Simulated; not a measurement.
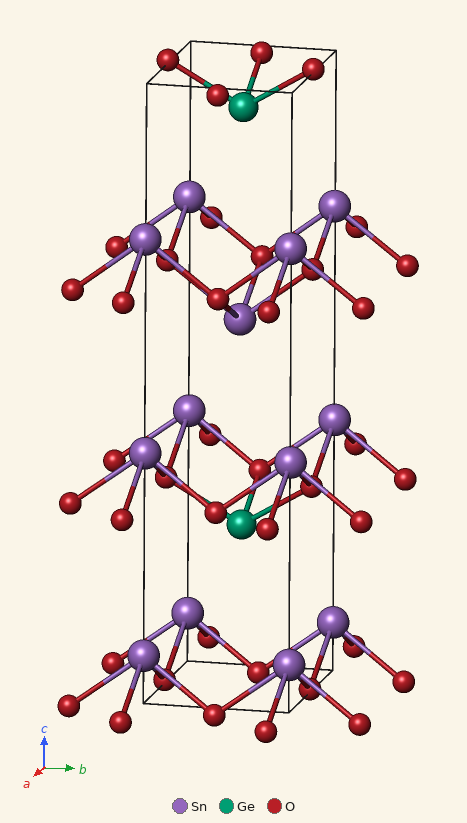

The image is a ball-and-stick drawing of a crystal, viewed slightly off an axis. The wireframe shows the conventional unit cell. A few atoms beyond the faces are included.

Sn2GeO3, space group Pm (No. 6), a = 4.150 Å, b = 3.516 Å, c = 14.910 Å, α = 90.00°, β = 91.21°, γ = 90.00°. It goes back to a structure type filled with these elements by a generator (whether the compound takes this form wasn't checked). Earlier steps of the study, as a rule a relaxation of our own, may have changed the cell and positions, so they can lie some per cent off the listed ones. It went into a calculation with the program.

This one geometry was computed with an electronic-structure code (DFT, plane waves, PAW) at three levels of theory: PBE, LDA and r2SCAN.

Which level gives the highest pressure at this volume, and what does that say about its equilibrium volume?

Answer. Highest: PBE (0.0 GPa), which points to the largest equilibrium volume. Lowest, with the smallest volume: LDA (-6.4 GPa). Levels within 0.5 GPa of each other can't be told apart.

How does the band gap change with the level of theory?

Answer. PBE: a gap of 0.87 eV, indirect; LDA: a gap of 0.88 eV, indirect; r2SCAN: a gap of 1.11 eV, indirect.

Collect the results in a table.

Answer.
| level | cutoff (eV) | k-mesh of the run's cell | gap (eV) | pressure (GPa) |
| --- | --- | --- | --- | --- |
| PBE | 420 | 8×8×2 | 0.87 | 0.0 |
| LDA | 420 | 8×8×2 | 0.88 | -6.4 |
| r2SCAN | 500 | 8×8×2 | 1.11 | -3.9 |

Gaps are taken on the k-mesh, the band path or extra points of each run.

Wall time of the runs with 12 atoms in the input: PBE single point, 63 s; LDA single point, 67 s; r2SCAN single point, 1.7 min. They ran on 4 threads of Intel Xeon 6975P-C (Granite Rapids). Launch command: `dft run input.yaml --threads 4 --pin off --max-ram 8192MiB --backend cpu --events-out ev --progress --plain --runs-dir out`. Each time covers all that its run computed. The hosts were shared, so the times are rough. The program was a development build.
